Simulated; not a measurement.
# States layer by layer in N/Ta(100)

The density of states of N/Ta(100), projected onto the atoms of each layer (PBE, 5 × 5 k-points in the plane). Symbols along the top name the layers, the dashed line is the Fermi level. The brightest or darkest 1 % of values share one colour.

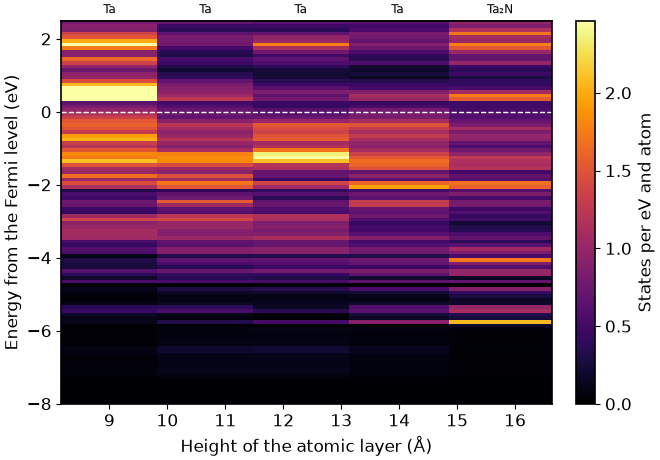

Within 1 eV of the Fermi level the Ta layer at 9.0 Å has the most states, 1.79 per eV and atom, and the Ta₂N layer at 15.7 Å the fewest, 0.77. There is one N atom to 21.9 Å² of surface. N sits on the upper face alone, in hollows; whether it would rather sit elsewhere isn't told here. The lower face is bare. Only some of the empty bands were computed, so the map stops below the last of them and may lack states near its top. Spin–orbit coupling is left out.

Run time: 3.8 min on 4 threads of Arm Neoverse V2, shared host (relaxation of atoms and DOS, PBE, Ta10N, 22 atoms, k-mesh 5×5×1, cutoff 420 eV).
